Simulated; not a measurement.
# Gate voltage at the highest density: 1T-CdCl2 monolayer

A layer charged from one gate needs a voltage that grows with the carrier density; the slope is e over the total capacitance.

Set-up. Plane waves with PAW datasets (the program's set soft_2), PBE-D3(BJ); isolated slab, charged sheet 4 Å from the outer atoms behind model barriers, atoms held, Fermi-Dirac smearing of 0.02585 eV. The voltage is that of the gate against the layer's Fermi level, from the uncharged case, which has a gap of 3.99 eV.

| run | added electrons (10¹³ per cm²) | gate voltage (V) |
| --- | --- | --- |
| run 1 | −1.00 | −2.59 |
| run 2 | −2.00 | −3.21 |
| run 3 | −4.00 | −4.45 |
| run 4 | −7.00 | −6.29 |
| run 5 | −11.00 | ? |

Q: Estimate the withheld value from the rows shown.

A least-squares line through the 4 rows shown has slope 0.6167 and intercept −1.9765; no row lies more than 0.01 V off it. The capacitance is 1.602/0.6167 = 2.60 µF/cm², against 2.21 µF/cm² for plates 4 Å apart in vacuum; it is the larger, as where the added charge has its centre outside the outer atoms (not examined here). The intercept is mostly the shift of the Fermi level from inside the gap to the band edge. At −11.00 it gives 0.6167 × (−11.00) + (−1.9765) = −8.76 V, beyond the rows fitted. Rounding and scatter of the rows alone allow about ±0.017 V there.

The run itself gives −8.73 V: a miss of +0.03 V, or 0.3 % of the value. The capacitance rises a little towards the highest density.

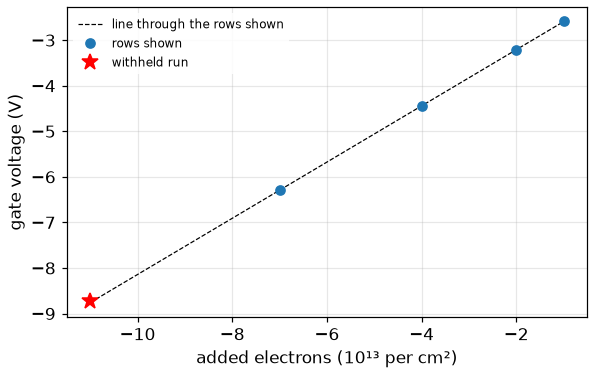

The fit and the withheld run.

Caveats: The gates are model sheets, not atoms, and low densities sample few k-points.

Measured cost of this study's runs, whether or not they are used above (PBE-D3(BJ), CdCl2, 3 atoms, cutoff 420 eV), all on 4 threads of Arm Neoverse V2, shared host:

| run | charge | k-mesh | wall time |
| --- | --- | --- | --- |
| cell relaxation | 0 | 12×12×1 | 21 s |
| SCF, bands and DOS | 0 | 42×42×1 | 51 s |
| SCF and bands | +0.012826 | 42×42×1 | 55 s |
| SCF and bands | +0.025651 | 42×42×1 | 65 s |
| SCF and bands | +0.051303 | 42×42×1 | 78 s |
| SCF and bands | +0.08978 | 42×42×1 | 76 s |
| SCF and bands | +0.141083 | 42×42×1 | 81 s |
| SCF, bands and DOS | -0.025651 | 42×42×1 | 61 s |
| SCF, bands and DOS | -0.076954 | 42×42×1 | 60 s |
